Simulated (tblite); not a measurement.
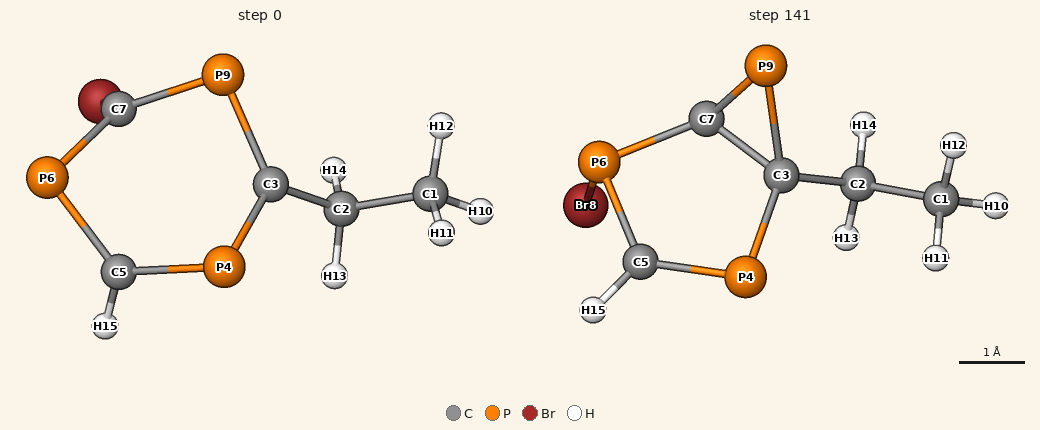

The structure of C$_{5}$H$_{6}$BrP$_{3}$ before (left) and after (right) a relaxation, at one scale.

Style: ball-and-stick. Shown at a tilt.

All numbers below come from GFN2-xTB geometry optimisation, gas phase in tblite 0.8.0. 

Question: Describe what moved and what it gained.

Answer: The largest move after the best rigid fit is that of Br8, 1.70 Å. Largest moves by element: Br 1.70 Å, C 1.08 Å, H 1.04 Å, P 0.98 Å. Among the contacts that change: Br8–P9 3.214 → 4.800 Å, C7–Br8 1.884 → 3.120 Å, C3–C7 2.716 → 1.485 Å, P6–Br8 3.208 → 2.232 Å. New bonds form: C3–C7 (2.72 → 1.48 Å), P6–Br8 (3.21 → 2.23 Å). Bonds break: C7–Br8 (1.88 → 3.12 Å). Bond angles that change, for instance: C3–P9–C7 94.8° → 48.4°, P6–C7–P9 119.0° → 133.3°, C5–P6–C7 95.3° → 89.6°. Among other motions, torsion angles change about C5–P6 by about 75°, P4–C5 by about 65°, C7–P9 by about 50°. Over 141 geometry steps the energy falls by 5.624 eV.
